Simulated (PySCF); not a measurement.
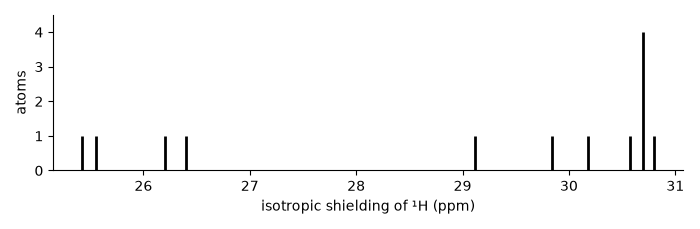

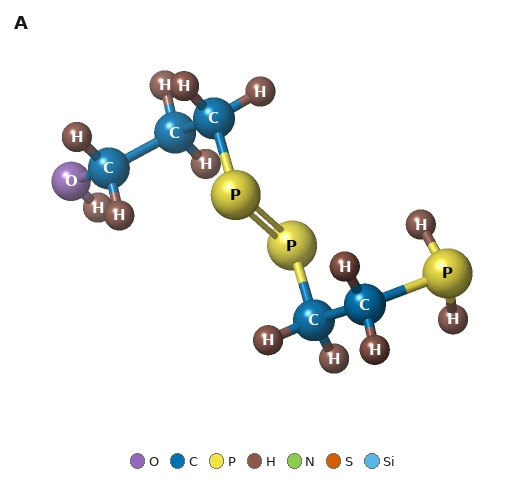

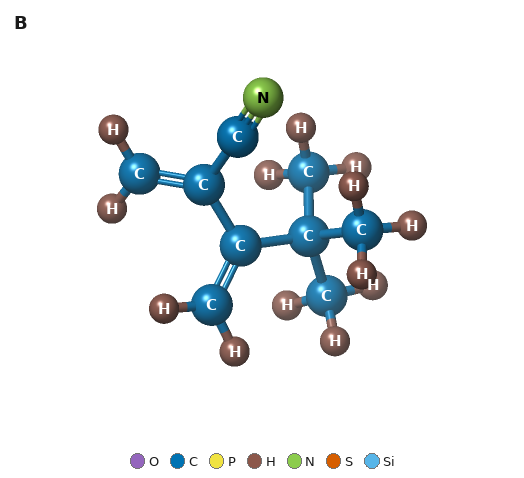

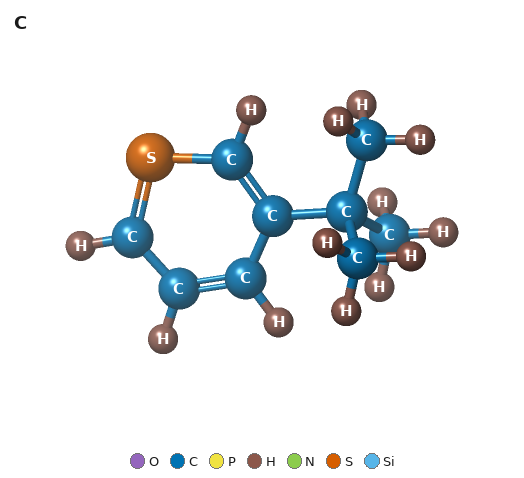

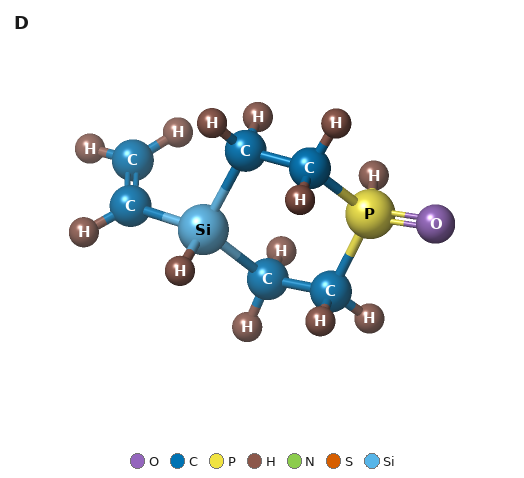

The sticks are computed shieldings of one of the molecules, for one fixed geometry (GFN2-xTB) with near-equal lines merged to their mean. Low shielding means a high chemical shift. Method: GIAO PBE0/pcSseg-1 NMR shielding, non-relativistic, gas phase (PySCF 2.14.0).

Question: Which molecule gives this pattern?

Answer: B, `C=C(C#N)C(=C)C(C)(C)C`. Its 13 H atoms give lines at 25.42, 25.56, 26.20, 26.40, 29.12, 29.84, 30.18, 30.58, 30.70 (4 atoms), 30.80 ppm.

The geometry is semi-empirical. Around P, Si such bond lengths and angles can be off by a tenth of an ångström or more and by several degrees, and values that hang on the shape move with them.

Timing: 4 timed runs behind this (PBE0/pcSseg-1 NMR shielding; inputs of 22 to 23 atoms) needed 55 to 96 s of wall time each, on one thread of Arm Neoverse V1. The hosts were shared with other jobs.
